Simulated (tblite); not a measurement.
Geometry relaxation of C$_{5}$HF$_{3}$O (charge −1)

C$_{5}$HF$_{3}$O, charge −1, multiplicity 2, computed with GFN2-xTB geometry optimisation, gas phase (tblite 0.8.0).

It belongs to a series of runs on one base structure; here: electron added.

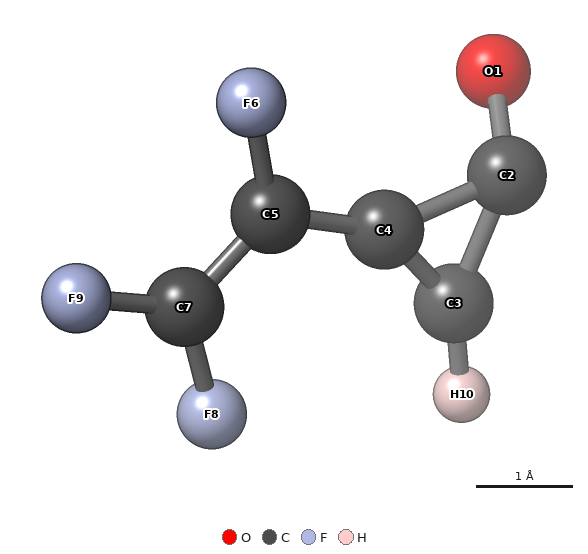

Fig. 1: The input geometry (ball-and-stick view, seen at a tilt; atoms are numbered from 1 in the order of the input). Bond lengths as drawn: C–C 1.32 to 1.49 Å, C–F 1.35 to 1.38 Å, C–H 1.09 Å and C–O 1.38 Å.

**Summary**

```json
{"quantity": "outcome", "value": "converged"}
{"quantity": "total energy", "value": "−804.7985 eV"}
{"quantity": "hardware", "value": "1 CPU thread, shared host"}
{"quantity": "peak memory", "value": "0.18 GiB"}
```

**Input file**
```
{"job": {"kind": "relax", "xc": "GFN2-xTB", "basis": "xTB"}, "charge": -1, "multiplicity": 2}
O      2.602900     0.731200    -1.075700
C      2.008000     0.579100     0.158500
C      1.405200    -0.708800     0.590100
C      0.570100     0.224600     0.106900
C     -0.788100     0.623700    -0.218600
F     -1.038000     1.870800    -0.749400
C     -1.778000    -0.230800    -0.025900
F     -1.432300    -1.447600     0.504600
F     -3.058600     0.075400    -0.315100
H      1.517700    -1.713000     1.002100
```

The first line tells a small driver script what to run in tblite; the rest is the geometry in Å.

Launched with:
```bash
OMP_NUM_THREADS=1 python <driver script> task.json out
```

**The program's output**
```
step      E/eV     max force
  0    -802.03333    5.898
  1    -802.89215    5.582
  2    -803.61775    6.390
  3    -804.09951    7.293
  4    -804.40237    2.495
  5    -804.50259    0.910
  6    -804.52474    0.728
  7    -804.53846    0.392
  8    -804.57099    0.588
  9    -804.58936    0.528
 10    -804.60234    0.328
 11    -804.60880    0.251
 12    -804.61554    0.345
 13    -804.62583    0.570
 14    -804.64061    0.700
 15    -804.65574    0.621
 16    -804.66688    0.309
 17    -804.67241    0.184
 18    -804.67620    0.222
 19    -804.68253    0.347
 20    -804.69261    0.417
 21    -804.70545    0.532
 22    -804.72270    0.487
 23    -804.74685    0.390
 24    -804.76472    0.402
 25    -804.76986    0.452
 26    -804.77850    0.499
 27    -804.78175    0.133
 28    -804.78302    0.099
 29    -804.78394    0.087
 30    -804.78491    0.097
 31    -804.78622    0.125
 32    -804.78827    0.151
 33    -804.79079    0.133
 34    -804.79284    0.117
 35    -804.79412    0.104
 36    -804.79500    0.072
 37    -804.79546    0.048
 38    -804.79574    0.043
 39    -804.79597    0.035
 40    -804.79612    0.037
 41    -804.79623    0.030
 42    -804.79630    0.030
 43    -804.79637    0.027
 44    -804.79649    0.039
 45    -804.79673    0.056
 46    -804.79714    0.060
 47    -804.79763    0.065
 48    -804.79800    0.052
 49    -804.79819    0.036
 50    -804.79830    0.029
 51    -804.79840    0.022
 52    -804.79847    0.023
 53    -804.79850    0.018
 54    -804.79851    0.012
 55    -804.79852    0.009
```

**Trajectory as extended XYZ (Å, eV, eV/Å), 22 of the 56 frames kept, from step=0 to step=55**
```
10
Properties=species:S:1:pos:R:3:forces:R:3 step=0 energy=-802.03333
O     2.6029    0.7312   -1.0757   -0.2470   0.4810   4.2210
C     2.0080    0.5791    0.1585    0.8510  -1.9830  -5.4890
C     1.4052   -0.7088    0.5901    1.2110   0.4510   0.5740
C     0.5701    0.2246    0.1069   -3.1680   1.8380   0.4180
C    -0.7881    0.6237   -0.2186    4.2000   0.7800   0.0650
F    -1.0380    1.8708   -0.7494    0.1350  -0.5070   0.1850
C    -1.7780   -0.2308   -0.0259   -0.8130  -0.9690   0.2380
F    -1.4323   -1.4476    0.5046   -1.2630   0.0970  -0.2080
F    -3.0586    0.0754   -0.3151   -0.6960  -0.8250   0.3250
H     1.5177   -1.7130    1.0021   -0.2110   0.6380  -0.3280
10
Properties=species:S:1:pos:R:3:forces:R:3 step=3 energy=-804.09951
O     2.7101    0.8320   -0.9197   -0.3440  -0.3380   1.4580
C     1.9046    0.3354   -0.1057    4.1790   3.6520  -4.7310
C     1.4831   -0.6498    0.6292   -1.9210  -3.0030   2.4390
C     0.5276    0.3311    0.1762    0.8770  -0.3980   1.0580
C    -0.6888    0.6370   -0.2185   -3.0830  -0.5770  -0.0190
F    -1.0237    1.8546   -0.7455    0.1080   0.3850  -0.2820
C    -1.7759   -0.2296   -0.0266    0.1250   0.5550  -0.1020
F    -1.5259   -1.4646    0.4991   -0.5850   0.0140  -0.0920
F    -3.1082    0.0158   -0.2921    0.5530  -0.3550   0.2390
H     1.5061   -1.6572    0.9812    0.0920   0.0650   0.0330
10
Properties=species:S:1:pos:R:3:forces:R:3 step=5 energy=-804.50259
O     2.7520    0.8553   -0.9068    0.6670   0.1600  -0.0030
C     1.9279    0.3362   -0.1839    0.1190  -0.0870  -0.0790
C     1.4629   -0.6575    0.6597    0.1610   0.0830  -0.0940
C     0.5487    0.3380    0.2054   -0.7000   0.4680  -0.3450
C    -0.7316    0.6289   -0.2150    0.4590  -0.1880   0.4560
F    -1.0194    1.8627   -0.7525    0.0340   0.0310  -0.1270
C    -1.7841   -0.2259   -0.0270   -0.1360  -0.0990   0.0780
F    -1.5535   -1.4647    0.4951   -0.4210  -0.0740  -0.0410
F    -3.1008   -0.0007   -0.2829   -0.1630  -0.1510   0.0940
H     1.5068   -1.6677    0.9853   -0.0190  -0.1430   0.0610
10
Properties=species:S:1:pos:R:3:forces:R:3 step=8 energy=-804.57099
O     2.8114    0.8621   -0.8796    0.5390   0.1620  -0.1700
C     1.9488    0.3316   -0.2158   -0.1160  -0.0230   0.3320
C     1.4684   -0.6384    0.6419    0.1220  -0.5000   0.0310
C     0.5582    0.3614    0.1863   -0.3390   0.0650  -0.2730
C    -0.7369    0.6281   -0.1808    0.1990  -0.0050   0.0930
F    -1.0146    1.8542   -0.7641   -0.0870  -0.1040  -0.0170
C    -1.7982   -0.2316   -0.0191   -0.0540  -0.0100   0.0220
F    -1.6102   -1.4788    0.4919   -0.1570  -0.1180   0.0460
F    -3.1203   -0.0200   -0.2696   -0.0670   0.0710   0.0650
H     1.5021   -1.6638    0.9864   -0.0400   0.4620  -0.1290
10
Properties=species:S:1:pos:R:3:forces:R:3 step=10 energy=-804.60234
O     2.8677    0.8591   -0.8574    0.2530   0.1590  -0.0070
C     1.9756    0.3457   -0.2139   -0.0300  -0.0470   0.1130
C     1.4729   -0.6352    0.6133   -0.0030  -0.1460  -0.0050
C     0.5685    0.3675    0.1519   -0.2800  -0.1440  -0.0920
C    -0.7423    0.6299   -0.1503    0.1260  -0.1040  -0.1540
F    -1.0176    1.8382   -0.7739   -0.1870  -0.0350   0.0290
C    -1.8113   -0.2375   -0.0107   -0.0260  -0.0570   0.0000
F    -1.6615   -1.4967    0.4926    0.0290   0.0190   0.0590
F    -3.1392   -0.0264   -0.2560    0.1020   0.2170   0.0740
H     1.4962   -1.6398    0.9820    0.0160   0.1380  -0.0160
10
Properties=species:S:1:pos:R:3:forces:R:3 step=13 energy=-804.62583
O     2.9142    0.8686   -0.8306   -0.3680  -0.0490   0.4330
C     1.9975    0.3584   -0.1996    0.1610   0.0770  -0.3170
C     1.4727   -0.6399    0.5854   -0.0190   0.2000  -0.0910
C     0.5614    0.3453    0.1134    0.3770   0.0130  -0.1230
C    -0.7441    0.6155   -0.1590   -0.1540  -0.0680  -0.2010
F    -1.0476    1.8223   -0.7750   -0.1000  -0.0160   0.0200
C    -1.8181   -0.2472   -0.0062    0.0410  -0.0150  -0.0240
F    -1.6858   -1.5052    0.5031    0.0070   0.0210   0.0600
F    -3.1381    0.0053   -0.2371   -0.0180   0.1430   0.0810
H     1.4967   -1.6184    0.9830    0.0730  -0.3070   0.1630
10
Properties=species:S:1:pos:R:3:forces:R:3 step=16 energy=-804.66688
O     2.9793    0.9105   -0.7381   -0.2530   0.0510   0.1700
C     2.0275    0.3633   -0.2049    0.0030   0.0370  -0.0860
C     1.4779   -0.6503    0.5372   -0.0550  -0.1140   0.0150
C     0.5718    0.3150    0.0202    0.1220   0.0930  -0.1480
C    -0.7473    0.5736   -0.2154    0.0890   0.0350   0.0230
F    -1.1239    1.7905   -0.7727    0.1470  -0.0310  -0.0750
C    -1.8271   -0.2684   -0.0053    0.0440   0.0440  -0.1020
F    -1.7279   -1.5150    0.5352   -0.1030   0.0580   0.0280
F    -3.1318    0.0916   -0.1829   -0.0480  -0.1160   0.1520
H     1.5105   -1.6060    1.0041    0.0530  -0.0570   0.0230
10
Properties=species:S:1:pos:R:3:forces:R:3 step=18 energy=-804.67620
O     2.9822    0.9257   -0.7110    0.0720   0.1720  -0.0490
C     2.0294    0.3604   -0.2117   -0.0770  -0.0540   0.1420
C     1.4768   -0.6562    0.5283   -0.0390  -0.0900  -0.0350
C     0.5813    0.3158   -0.0052   -0.1720  -0.1400  -0.0050
C    -0.7430    0.5679   -0.2245    0.0560   0.0520   0.0430
F    -1.1288    1.7830   -0.7776    0.1500   0.0180  -0.1100
C    -1.8267   -0.2706   -0.0116    0.0100  -0.0280  -0.1100
F    -1.7445   -1.5132    0.5430   -0.0350   0.0810   0.0320
F    -3.1340    0.0999   -0.1621    0.0250  -0.0690   0.1420
H     1.5163   -1.6079    1.0098    0.0100   0.0580  -0.0490
10
Properties=species:S:1:pos:R:3:forces:R:3 step=21 energy=-804.70545
O     2.9878    1.0116   -0.6023   -0.0520  -0.1130   0.0710
C     2.0399    0.3623   -0.1955    0.0590   0.1550   0.0310
C     1.4635   -0.6969    0.4693    0.2580   0.1710  -0.1860
C     0.5868    0.2631   -0.1121   -0.0450  -0.3590   0.2660
C    -0.7310    0.5559   -0.2523   -0.3600  -0.0010   0.1010
F    -1.1140    1.7583   -0.8270    0.1360   0.1020  -0.1420
C    -1.8250   -0.2898   -0.0690   -0.4470  -0.2410  -0.1600
F    -1.8058   -1.4870    0.5876    0.3740   0.0430   0.0860
F    -3.1344    0.1314   -0.0434    0.1680   0.2320   0.0010
H     1.5411   -1.6044    1.0221   -0.0920   0.0110  -0.0680
10
Properties=species:S:1:pos:R:3:forces:R:3 step=24 energy=-804.76472
O     2.9335    1.0720   -0.5570   -0.0770  -0.1400   0.2240
C     2.0124    0.3785   -0.1585   -0.1040   0.1830  -0.3420
C     1.4719   -0.7348    0.4375    0.0440   0.0390   0.0450
C     0.5567    0.1818   -0.1321    0.1800   0.2420   0.0840
C    -0.7469    0.5496   -0.2712    0.0220  -0.1130   0.0340
F    -1.0582    1.7646   -0.8787    0.1480  -0.2600   0.0320
C    -1.8475   -0.3175   -0.1496   -0.1740  -0.0530  -0.0200
F    -1.7530   -1.4441    0.6305    0.1680   0.0540  -0.0060
F    -3.1145    0.1745    0.0345   -0.1760   0.1290  -0.0050
H     1.5543   -1.6200    1.0222   -0.0320  -0.0810  -0.0460
10
Properties=species:S:1:pos:R:3:forces:R:3 step=26 energy=-804.77850
O     2.9306    1.0758   -0.5500   -0.2480  -0.2040   0.1510
C     1.9974    0.3819   -0.1752    0.3400   0.3220  -0.1730
C     1.4796   -0.7335    0.4410   -0.1500  -0.0700   0.0710
C     0.5546    0.1837   -0.1155   -0.0950   0.0970   0.0350
C    -0.7532    0.5437   -0.2680    0.1460  -0.0840  -0.0220
F    -1.0398    1.7581   -0.8845    0.0680  -0.2150   0.0150
C    -1.8599   -0.3249   -0.1645   -0.0050   0.0620   0.0590
F    -1.7307   -1.4373    0.6356   -0.0180   0.0760  -0.0370
F    -3.1220    0.1854    0.0397   -0.0450  -0.0210   0.0230
H     1.5523   -1.6283    1.0189    0.0060   0.0380  -0.1220
10
Properties=species:S:1:pos:R:3:forces:R:3 step=29 energy=-804.78394
O     2.9354    1.0719   -0.5468    0.0170   0.0240  -0.0020
C     2.0000    0.3859   -0.1805   -0.0020  -0.0290   0.0820
C     1.4762   -0.7282    0.4418    0.0160   0.0460  -0.0060
C     0.5565    0.1934   -0.1090    0.0060  -0.0060   0.0380
C    -0.7506    0.5392   -0.2627   -0.0350  -0.0150  -0.0470
F    -1.0319    1.7450   -0.8870   -0.0120  -0.0040  -0.0680
C    -1.8627   -0.3221   -0.1623   -0.0110   0.0060   0.0590
F    -1.7351   -1.4355    0.6337   -0.0160   0.0030   0.0040
F    -3.1295    0.1817    0.0411    0.0320   0.0100   0.0100
H     1.5507   -1.6266    1.0090    0.0050  -0.0350  -0.0700
10
Properties=species:S:1:pos:R:3:forces:R:3 step=31 energy=-804.78622
O     2.9346    1.0814   -0.5311   -0.0080   0.0080  -0.0030
C     2.0005    0.3879   -0.1745   -0.0080   0.0500   0.0430
C     1.4759   -0.7281    0.4377    0.0470  -0.0160   0.0300
C     0.5545    0.1894   -0.1093    0.0470   0.0390  -0.0170
C    -0.7512    0.5298   -0.2730   -0.0250   0.0420  -0.0330
F    -1.0279    1.7331   -0.9005   -0.0340   0.0610  -0.1020
C    -1.8679   -0.3227   -0.1632    0.0040  -0.0150   0.0560
F    -1.7356   -1.4288    0.6401   -0.0290  -0.0640   0.0340
F    -3.1271    0.1916    0.0557   -0.0070   0.0200   0.0020
H     1.5531   -1.6290    0.9955    0.0130  -0.1240  -0.0130
10
Properties=species:S:1:pos:R:3:forces:R:3 step=34 energy=-804.79284
O     2.9287    1.1172   -0.4749    0.0160   0.0140   0.0150
C     2.0016    0.4019   -0.1451   -0.0440   0.0640  -0.0610
C     1.4796   -0.7327    0.4293    0.0060  -0.0550   0.0630
C     0.5551    0.1816   -0.1206   -0.0140  -0.0050  -0.0210
C    -0.7508    0.5052   -0.3168    0.0380   0.0870   0.0680
F    -1.0261    1.7012   -0.9631   -0.0300  -0.0050  -0.0640
C    -1.8814   -0.3239   -0.1534    0.0810   0.0110   0.0020
F    -1.7471   -1.4166    0.6679   -0.0030  -0.0580   0.0370
F    -3.1159    0.2284    0.1066   -0.0460   0.0190  -0.0230
H     1.5652   -1.6576    0.9475   -0.0040  -0.0710  -0.0150
10
Properties=species:S:1:pos:R:3:forces:R:3 step=37 energy=-804.79546
O     2.9267    1.1183   -0.4757   -0.0010   0.0130   0.0110
C     1.9970    0.4069   -0.1440    0.0210  -0.0390   0.0050
C     1.4808   -0.7304    0.4390   -0.0160   0.0190  -0.0040
C     0.5550    0.1864   -0.1099   -0.0170  -0.0290   0.0000
C    -0.7494    0.5139   -0.3100   -0.0030   0.0070   0.0460
F    -1.0218    1.6975   -0.9823   -0.0280  -0.0390   0.0030
C    -1.8766   -0.3201   -0.1451    0.0100   0.0040  -0.0070
F    -1.7485   -1.4199    0.6704    0.0240   0.0410   0.0020
F    -3.1189    0.2241    0.1040    0.0140   0.0050  -0.0240
H     1.5645   -1.6721    0.9310   -0.0030   0.0170  -0.0310
10
Properties=species:S:1:pos:R:3:forces:R:3 step=39 energy=-804.79597
O     2.9260    1.1196   -0.4743   -0.0230  -0.0070   0.0130
C     1.9968    0.4066   -0.1433    0.0180  -0.0120   0.0050
C     1.4803   -0.7291    0.4413    0.0010   0.0010  -0.0060
C     0.5538    0.1858   -0.1066    0.0240   0.0190  -0.0160
C    -0.7494    0.5157   -0.3058   -0.0100  -0.0040   0.0140
F    -1.0221    1.6927   -0.9879   -0.0210   0.0000   0.0030
C    -1.8755   -0.3190   -0.1439   -0.0240  -0.0050  -0.0050
F    -1.7461   -1.4176    0.6720    0.0100   0.0260   0.0180
F    -3.1190    0.2248    0.1023    0.0200  -0.0070  -0.0190
H     1.5641   -1.6748    0.9235    0.0030  -0.0100  -0.0060
10
Properties=species:S:1:pos:R:3:forces:R:3 step=42 energy=-804.79630
O     2.9252    1.1242   -0.4656    0.0060  -0.0060   0.0090
C     1.9984    0.4060   -0.1402   -0.0060   0.0120  -0.0060
C     1.4800   -0.7303    0.4399   -0.0010  -0.0060  -0.0130
C     0.5549    0.1848   -0.1115   -0.0020   0.0050   0.0030
C    -0.7494    0.5137   -0.3075    0.0030   0.0030  -0.0110
F    -1.0278    1.6870   -0.9938    0.0050   0.0140   0.0050
C    -1.8765   -0.3196   -0.1436    0.0090  -0.0080   0.0010
F    -1.7455   -1.4130    0.6784   -0.0050   0.0030   0.0290
F    -3.1161    0.2304    0.1043   -0.0050  -0.0120  -0.0140
H     1.5656   -1.6786    0.9169   -0.0040  -0.0060  -0.0030
10
Properties=species:S:1:pos:R:3:forces:R:3 step=45 energy=-804.79673
O     2.9282    1.1229   -0.4611    0.0360   0.0220  -0.0080
C     1.9995    0.4057   -0.1411   -0.0070  -0.0130   0.0140
C     1.4793   -0.7323    0.4350   -0.0130   0.0010  -0.0170
C     0.5569    0.1875   -0.1160   -0.0410  -0.0290   0.0250
C    -0.7492    0.5154   -0.3063   -0.0010  -0.0080  -0.0200
F    -1.0352    1.6892   -0.9902    0.0260  -0.0120   0.0170
C    -1.8739   -0.3226   -0.1424    0.0310   0.0040   0.0120
F    -1.7460   -1.4084    0.6910    0.0030   0.0160   0.0140
F    -3.1150    0.2277    0.0941   -0.0190  -0.0110  -0.0110
H     1.5644   -1.6805    0.9147   -0.0150   0.0310  -0.0250
10
Properties=species:S:1:pos:R:3:forces:R:3 step=47 energy=-804.79763
O     2.9340    1.1220   -0.4492    0.0360   0.0470  -0.0260
C     2.0001    0.4071   -0.1402    0.0020  -0.0340   0.0350
C     1.4768   -0.7357    0.4236   -0.0090  -0.0010  -0.0040
C     0.5572    0.1933   -0.1164   -0.0270  -0.0280   0.0090
C    -0.7496    0.5180   -0.3058   -0.0050  -0.0210  -0.0140
F    -1.0427    1.6900   -0.9890    0.0300  -0.0240   0.0200
C    -1.8676   -0.3286   -0.1378    0.0090   0.0150   0.0230
F    -1.7442   -1.3931    0.7246    0.0140   0.0290  -0.0090
F    -3.1147    0.2187    0.0704   -0.0330  -0.0100  -0.0080
H     1.5597   -1.6871    0.8971   -0.0180   0.0290  -0.0250
10
Properties=species:S:1:pos:R:3:forces:R:3 step=50 energy=-804.79830
O     2.9343    1.1264   -0.4399   -0.0050   0.0150  -0.0060
C     2.0003    0.4089   -0.1345    0.0070   0.0010   0.0030
C     1.4748   -0.7379    0.4172    0.0170  -0.0030   0.0110
C     0.5555    0.1956   -0.1116    0.0200  -0.0010  -0.0210
C    -0.7501    0.5171   -0.3081    0.0040  -0.0030   0.0000
F    -1.0395    1.6861   -0.9950   -0.0010   0.0070   0.0030
C    -1.8651   -0.3307   -0.1331   -0.0180   0.0120   0.0060
F    -1.7393   -1.3775    0.7495    0.0060   0.0000   0.0030
F    -3.1174    0.2117    0.0571   -0.0260  -0.0050  -0.0060
H     1.5555   -1.6949    0.8758   -0.0050  -0.0220   0.0080
10
Properties=species:S:1:pos:R:3:forces:R:3 step=52 energy=-804.79847
O     2.9332    1.1284   -0.4403   -0.0140  -0.0090   0.0110
C     2.0012    0.4087   -0.1331    0.0070   0.0130  -0.0170
C     1.4754   -0.7388    0.4170    0.0110   0.0060   0.0040
C     0.5563    0.1951   -0.1124    0.0070  -0.0110  -0.0060
C    -0.7497    0.5171   -0.3081    0.0020   0.0020   0.0000
F    -1.0384    1.6869   -0.9941   -0.0020   0.0080   0.0000
C    -1.8654   -0.3298   -0.1319   -0.0060   0.0050   0.0040
F    -1.7374   -1.3743    0.7534   -0.0060  -0.0010   0.0020
F    -3.1203    0.2088    0.0532    0.0020  -0.0050  -0.0040
H     1.5539   -1.6973    0.8738    0.0010  -0.0100   0.0050
10
Properties=species:S:1:pos:R:3:forces:R:3 step=55 energy=-804.79852
O     2.9338    1.1284   -0.4398   -0.0040   0.0000   0.0030
C     2.0016    0.4084   -0.1346   -0.0010   0.0010  -0.0030
C     1.4762   -0.7393    0.4162    0.0000   0.0010   0.0000
C     0.5570    0.1942   -0.1149   -0.0050  -0.0070   0.0000
C    -0.7494    0.5178   -0.3074   -0.0010  -0.0030   0.0010
F    -1.0397    1.6887   -0.9914    0.0060  -0.0030   0.0020
C    -1.8648   -0.3298   -0.1312    0.0020   0.0010   0.0070
F    -1.7381   -1.3730    0.7559   -0.0020   0.0020  -0.0020
F    -3.1211    0.2067    0.0497    0.0030   0.0020  -0.0040
H     1.5533   -1.6974    0.8750    0.0020   0.0070  -0.0030
```

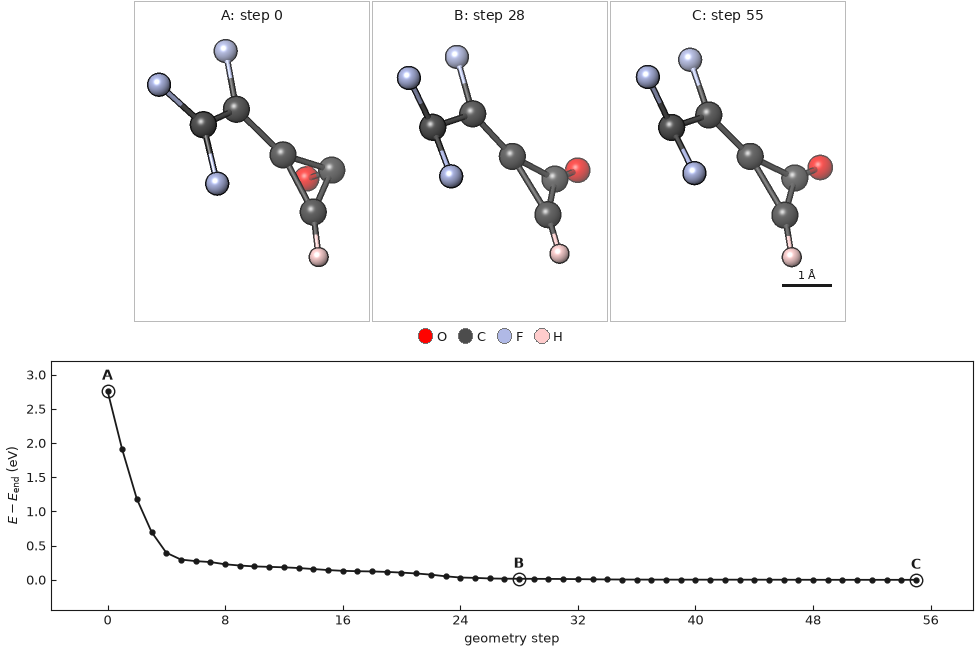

Fig. 2: Frames of the relaxation (ball-and-stick view, seen at a tilt) above the curves, on which the letters mark them (steps are counted from 0).

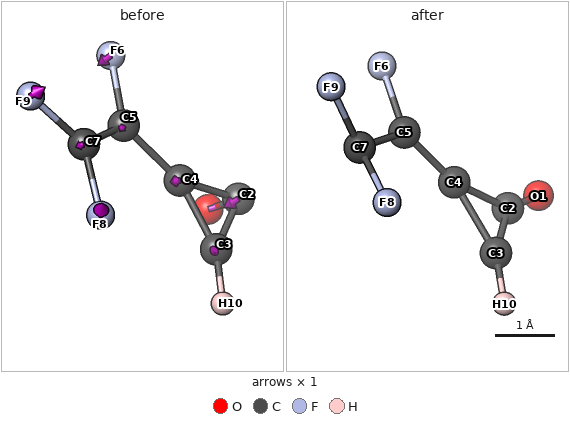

Fig. 3: Before (left) and after (right) the relaxation, at one scale (ball-and-stick view, seen at a tilt). The pink arrows give the displacements, at true length. The largest move after the best rigid fit is that of O1, 0.82 Å. Largest moves by element: O 0.82 Å, F 0.41 Å, C 0.34 Å, H 0.12 Å. Distances before and after: O1–C2 1.379 → 1.217 Å, C2–C3 1.486 → 1.377 Å, C4–C5 1.453 → 1.360 Å, C5–C7 1.322 → 1.412 Å. Among the angles that change: O1–C2–C4 114.5° → 148.0°, O1–C2–C3 122.1° → 152.3°, F8–C7–F9 121.6° → 107.1°. After 55 geometry steps the energy has fallen by 2.765 eV. The largest force component goes from 5.5 to 0.007 eV/Å. (Atoms are counted from 1 in the order of the input.)

Time and hardware: the GFN2-xTB geometry optimisation behind this (10 atoms in its input) needed 0.29 s (wall time) on one thread of Arm Neoverse V1. The machine was shared, so the time is rough.
